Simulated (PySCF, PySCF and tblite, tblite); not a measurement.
# C7H6N2O: a path driven as rotation about a bond, and NMR exchange, part 2 of 2

PySCF and tblite. Atoms count from 0. The steps go on from the part before.

## Step 8: Shieldings, saddle of leg 1: BP86/pcSseg-1

What the job is given:

```
{"job": {"kind": "nmr", "xc": "BP86", "basis": "pcSseg-1", "pop": false}, "charge": 0, "multiplicity": 1}
N      4.551246     1.190476    -0.731629
C      3.461323     0.865827    -0.562529
C      2.175663     0.469461    -0.365155
C      1.029875     0.124793    -0.187921
C     -0.302712    -0.322947     0.010842
C     -1.306080     0.718980     0.373961
N     -0.730912     2.022462     0.460717
O     -2.467321     0.472804     0.568885
C     -0.521310    -1.713131     0.602228
C     -0.809571    -1.491312    -0.830663
H     -1.214771     2.647441    -0.179963
H     -0.899760     2.404039     1.388659
H      0.362165    -2.266294     0.882684
H     -1.354229    -1.805801     1.283044
H     -0.131678    -1.886313    -1.572015
H     -1.841927    -1.430486    -1.141145
```

Standard output:

```text
coarse grid: 14536 points
cycle   1  E = -454.6324052759  dE =  1.663e+00  |g| = 1.010e+00  |ddm| = 4.314e+00
cycle   2  E = -453.3108436746  dE =  1.322e+00  |g| = 2.638e+00  |ddm| = 4.454e+00
cycle   3  E = -454.7594278787  dE = -1.449e+00  |g| = 5.597e-01  |ddm| = 3.914e+00
cycle   4  E = -454.8182084635  dE = -5.878e-02  |g| = 2.734e-01  |ddm| = 7.646e-01
cycle   5  E = -454.8251815821  dE = -6.973e-03  |g| = 2.304e-01  |ddm| = 4.027e-01
cycle   6  E = -454.8383322916  dE = -1.315e-02  |g| = 3.648e-02  |ddm| = 1.935e-01
cycle   7  E = -454.8385856080  dE = -2.533e-04  |g| = 1.386e-02  |ddm| = 4.963e-02
cycle   8  E = -454.8386111276  dE = -2.552e-05  |g| = 9.779e-03  |ddm| = 1.868e-02
cycle   9  E = -454.8386317455  dE = -2.062e-05  |g| = 2.213e-03  |ddm| = 8.760e-03
cycle  10  E = -454.8386328521  dE = -1.107e-06  |g| = 4.372e-04  |ddm| = 2.779e-03
final grid: 143880 points
cycle  11  E = -454.9322061477  dE = -5.541e-05  |g| = 8.712e-03  |ddm| = 1.106e-01
cycle  12  E = -454.9321172349  dE =  8.891e-05  |g| = 2.284e-02  |ddm| = 2.664e-02
cycle  13  E = -454.9322178340  dE = -1.006e-04  |g| = 3.853e-03  |ddm| = 2.244e-02
cycle  14  E = -454.9322208227  dE = -2.989e-06  |g| = 1.117e-03  |ddm| = 3.619e-03
cycle  15  E = -454.9322210403  dE = -2.176e-07  |g| = 6.470e-04  |ddm| = 1.416e-03
cycle  16  E = -454.9322211470  dE = -1.067e-07  |g| = 1.620e-04  |ddm| = 6.684e-04
cycle  17  E = -454.9322211511  dE = -4.147e-09  |g| = 8.473e-05  |ddm| = 1.972e-04
cycle  18  E = -454.9322211527  dE = -1.635e-09  |g| = 1.758e-05  |ddm| = 8.467e-05
cycle  19  E = -454.9322211528  dE = -6.730e-11  |g| = 5.122e-06  |ddm| = 2.113e-05
converged SCF energy = -454.9322211528

GIAO shielding tensors (ppm)
atom      isotropic    diamagn.    paramagn.     s11        s22        s33       span
  0 N      -36.160     344.241    -380.400   -213.431   -203.837    308.789    522.221
  1 C       74.765     267.305    -192.541    -31.339    -31.301    286.934    318.273
  2 C      119.712     244.988    -125.275     54.495     57.211    247.432    192.937
  3 C       94.870     249.496    -154.626     -7.458     -5.748    297.817    305.275
  4 C      154.475     260.497    -106.022    121.949    130.177    211.299     89.350
  5 C      -14.358     243.211    -257.569   -102.411    -12.435     71.770    174.181
  6 N      174.752     316.411    -141.659    134.651    154.932    234.675    100.025
  7 O     -237.966     401.219    -639.185   -631.251   -387.527    304.879    936.130
  8 C      149.324     249.076     -99.752    110.333    167.122    170.518     60.185
  9 C      149.331     249.080     -99.749    110.337    167.122    170.533     60.196
 10 H       29.357      28.940       0.417     24.862     26.057     37.151     12.289
 11 H       29.357      28.940       0.417     24.863     26.057     37.152     12.289
 12 H       30.053      29.847       0.206     25.093     27.676     37.390     12.298
 13 H       30.013      30.186      -0.173     25.158     27.335     37.546     12.388
 14 H       30.053      29.848       0.205     25.092     27.677     37.391     12.298
 15 H       30.012      30.188      -0.176     25.156     27.334     37.546     12.390
```

It took 43 s on 1 thread of Arm Neoverse V2, shared host; peak memory 0.71 GiB.

This run: HOMO -6.30 eV, LUMO -2.59 eV; dipole 4.41 D.

## Step 9: Single-point energy: BP86/pcSseg-1

What the job is given:

```
{"job": {"kind": "sp", "xc": "BP86", "basis": "pcSseg-1", "pop": false}, "charge": 0, "multiplicity": 1}
N      4.570574     1.201556    -0.733540
C      3.488822     0.848515    -0.570561
C      2.207187     0.437018    -0.376417
C      1.070929     0.054329    -0.207064
C     -0.271669    -0.350424     0.000384
C     -1.268776     0.724830     0.367602
N     -0.772746     2.053525     0.473729
O     -2.421196     0.463437     0.558932
C     -0.523638    -1.730374     0.600353
C     -0.812097    -1.508297    -0.833267
H     -0.046801     2.114741     1.180778
H     -0.365624     2.360362    -0.404203
H      0.343768    -2.309653     0.879752
H     -1.356313    -1.794190     1.284743
H     -0.150218    -1.929348    -1.575328
H     -1.843899    -1.418811    -1.138528
```

Standard output:

```text
coarse grid: 14536 points
cycle   1  E = -454.6187348436  dE =  1.677e+00  |g| = 1.032e+00  |ddm| = 4.322e+00
cycle   2  E = -452.5642066279  dE =  2.055e+00  |g| = 3.063e+00  |ddm| = 4.456e+00
cycle   3  E = -454.7547390004  dE = -2.191e+00  |g| = 5.516e-01  |ddm| = 3.971e+00
cycle   4  E = -454.8281829197  dE = -7.344e-02  |g| = 1.944e-01  |ddm| = 9.168e-01
cycle   5  E = -454.8338716854  dE = -5.689e-03  |g| = 9.165e-02  |ddm| = 2.498e-01
cycle   6  E = -454.8353069453  dE = -1.435e-03  |g| = 5.906e-02  |ddm| = 1.391e-01
cycle   7  E = -454.8361087279  dE = -8.018e-04  |g| = 1.749e-02  |ddm| = 5.506e-02
cycle   8  E = -454.8361732254  dE = -6.450e-05  |g| = 7.047e-03  |ddm| = 2.054e-02
cycle   9  E = -454.8361822526  dE = -9.027e-06  |g| = 4.028e-03  |ddm| = 8.439e-03
cycle  10  E = -454.8361856116  dE = -3.359e-06  |g| = 1.310e-03  |ddm| = 4.625e-03
final grid: 143880 points
cycle  11  E = -454.9300707223  dE = -5.706e-05  |g| = 9.087e-03  |ddm| = 1.143e-01
cycle  12  E = -454.9299591981  dE =  1.115e-04  |g| = 2.440e-02  |ddm| = 2.944e-02
cycle  13  E = -454.9300797733  dE = -1.206e-04  |g| = 5.767e-03  |ddm| = 2.502e-02
cycle  14  E = -454.9300872918  dE = -7.519e-06  |g| = 1.285e-03  |ddm| = 5.474e-03
cycle  15  E = -454.9300875517  dE = -2.598e-07  |g| = 4.940e-04  |ddm| = 1.479e-03
cycle  16  E = -454.9300876787  dE = -1.270e-07  |g| = 1.218e-04  |ddm| = 5.986e-04
cycle  17  E = -454.9300876815  dE = -2.824e-09  |g| = 5.753e-05  |ddm| = 1.858e-04
cycle  18  E = -454.9300876364  dE =  4.512e-08  |g| = 2.367e-05  |ddm| = 6.355e-05
cycle  19  E = -454.9300876365  dE = -1.276e-10  |g| = 5.658e-06  |ddm| = 2.242e-05
converged SCF energy = -454.9300876365
```

Wall time 32 s (1 thread of Arm Neoverse V2, shared host); peak memory 0.49 GiB.

In short: HOMO -6.65 eV, LUMO -2.60 eV; dipole 2.86 D.

## Step 10: The path in numbers

What the job is given:

```
{"job": {"smiles": "N#CC#CC1(C(N)=O)CC1", "charge": 0, "mult": 1, "motion": "rotation", "what": "amide", "atoms": [5, 6], "drives": [{"terms": [["t", [4, 5, 6, 10], 0.25], ["t", [4, 5, 6, 11], 0.25], ["t", [7, 5, 6, 10], 0.25], ["t", [7, 5, 6, 11], 0.25]], "by": 180, "n": 12}], "flip": [5, 6], "study": "path", "level": {"kind": "nmr", "xc": "BP86", "basis": "pcSseg-1"}, "fields": [90, 250, 800], "first": 3, "seed": 695, "kind": "path"}, "charge": 0, "multiplicity": 1}
N      4.458041     1.346905    -0.846761
C      3.389151     0.965712    -0.660585
C      2.123485     0.523110    -0.437817
C      0.994006     0.132042    -0.238796
C     -0.325800    -0.323333    -0.003022
C     -1.358238     0.698351     0.416749
N     -0.902564     1.965029     0.520241
O     -2.505872     0.388087     0.639129
C     -0.509432    -1.719307     0.575344
C     -0.849116    -1.477186    -0.846721
H      0.055076     2.208207     0.336099
H     -1.547436     2.685960     0.797916
H      0.383531    -2.276281     0.816046
H     -1.321090    -1.827122     1.278833
H     -0.198149    -1.862470    -1.617037
H     -1.893191    -1.418760    -1.114839
```

Standard output:

```text
stationary points (kcal/mol above the start)
  n  kind          group   xTB      DFT    lowest mode
  0  minimum      Cs       0.00     0.00      37.0
  1  saddle       Cs      15.44    19.37    -467.4
  2  saddle       Cs      18.28    20.39    -452.2
  3  minimum      Cs       0.00     0.00      36.5

GFN2-xTB energies: T/K, barrier G, reaction G (kcal/mol), k forward, k back (1/s)
 150.00    14.96    -0.00   1.01e-09   1.01e-09
 200.00    14.98    -0.00   0.000353    0.00035
 250.00    15.03    -0.00      0.757      0.751
 298.15    15.10    -0.00        108        107
 350.00    15.18    -0.01   4.92e+03   4.88e+03
 400.00    15.28    -0.01   7.69e+04   7.62e+04
 500.00    15.52    -0.01   3.64e+06   3.61e+06

BP86/pcSseg-1 + D3(BJ) energies: T/K, barrier G, reaction G (kcal/mol), k forward, k back (1/s)
 150.00    18.88    -0.00   1.99e-15   1.98e-15
 200.00    18.91    -0.00   1.96e-08   1.95e-08
 250.00    18.96    -0.00   0.000318   0.000316
 298.15    19.02    -0.00      0.169      0.168
 350.00    19.11    -0.01       21.3       21.1
 400.00    19.21    -0.01        691        685
 500.00    19.45    -0.01   9.07e+04   8.99e+04
```

Barriers by level (kcal/mol; entropies in cal/(mol K)). Zero-point and thermal terms come from xTB in every row. ΔG‡ leaves symmetry out; the rate counts equivalent paths (a factor of 2) and all 2 saddles; effective ΔG‡, where given, is the barrier that would give that rate by Eyring's equation alone:

```csv
level,ΔE‡,with zero-point,ΔH‡,ΔS‡,ΔG‡ (298 K),ΔE of reaction,k at 298 K (1/s),effective ΔG‡
GFN2-xTB,15.44,14.94,14.65,-1.5,15.10,0.00,1.1e+02,14.68
BP86/pcSseg-1 + D3(BJ),19.37,18.87,18.57,-1.5,19.02,0.00,0.17,18.51
```

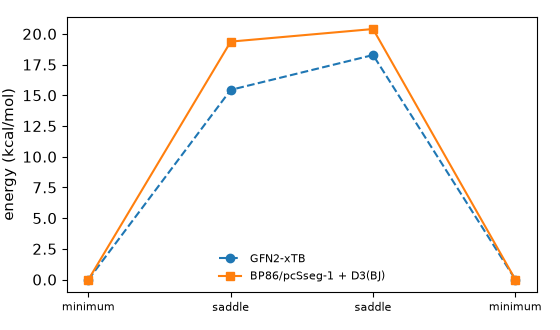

The xTB stationary points, at both levels.

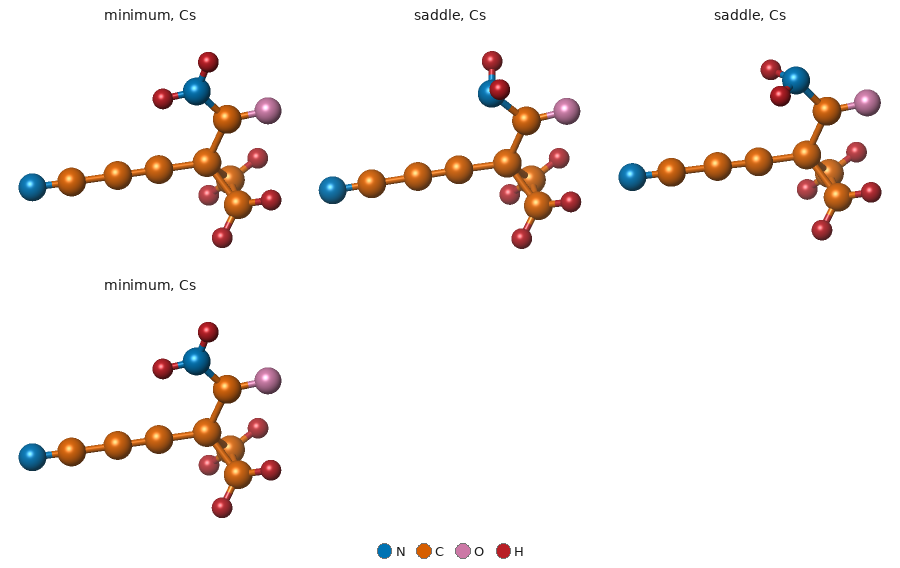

The stationary points in order.

Sites that the driver pairs across this motion, and where their lines would merge (no couplings; faster rotations or exchange between molecules can average them sooner):

```csv
nucleus,sites: shielding (ppm),proton frequency (MHz),spread (Hz),coalescence (K),lines at 298 K
¹H,H10: 25.46; H11: 26.96,90,135,387,2
¹H,H10: 25.46; H11: 26.96,250,376,403,2
¹H,H10: 25.46; H11: 26.96,800,1202,424,2
```

## Step 11: Outcome

The summary covers parts 1 to 2.

| quantity | value |
| --- | --- |
| barrier (BP86/pcSseg-1 + D3(BJ)) | ΔE‡ 19.4, ΔG‡(298 K) 19.0 kcal/mol |
| barrier (GFN2-xTB) | ΔE‡ 15.4 kcal/mol |
| rate at 298 K | 0.17 s⁻¹ |
| end of the path | the start, renumbered or mirrored |
| coalescence of ¹H H10 | 424 K at 800 MHz |

What this shows: DFT puts the top 19.4 kcal/mol above the start (xTB: 15.4); the rate from the DFT barrier is 0.17 s⁻¹ at 298 K. An error of 1.4 kcal/mol changes that rate tenfold. The ¹H lines of H10 and its partners, 1202 Hz apart at 800 MHz, merge at 424 K, so by this path alone the exchange at 298 K is slow for them; other paths were not followed.
